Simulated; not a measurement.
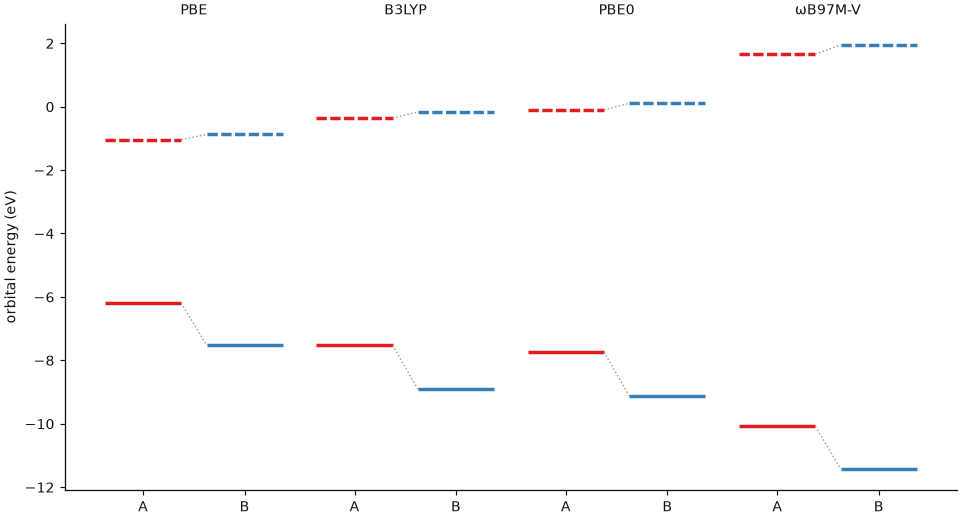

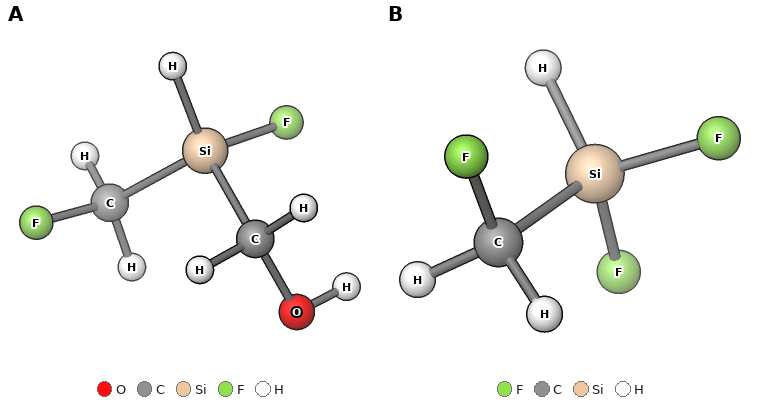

One change: A, C₂H₆F₂OSi (SMILES OC[Si@@H](F)CF), becomes B, CH₃F₃Si (SMILES FC[SiH](F)F). CH₃O (bound through C) on Si is replaced by F. HOMO (solid) and LUMO (dashed) computed in def2-TZVPP at PBE0-D4/def2-TZVP geometries, both minima by their frequencies, gas phase. Empty levels above zero depend strongly on the basis.

What does the change do to HOMO and LUMO?

Answer. PBE: the HOMO falls by 1.32 eV, the LUMO rises by 0.16 eV, and the separation goes from 5.16 to 6.65 eV. B3LYP: the HOMO falls by 1.39 eV, the LUMO rises by 0.20 eV, and the separation goes from 7.16 to 8.75 eV. PBE0: the HOMO falls by 1.39 eV, the LUMO rises by 0.20 eV, and the separation goes from 7.65 to 9.23 eV. ωB97M-V: the HOMO falls by 1.35 eV, the LUMO rises by 0.29 eV, and the separation goes from 11.74 to 13.38 eV.

Do the functionals agree on the effect?

Answer. They agree on the direction for both levels; the HOMO shift lies between −1.39 and −1.32 eV and the LUMO shift between 0.16 and 0.29 eV, while the separations themselves differ by up to 6.7 eV between functionals.

Note: one conformer of each flexible molecule.
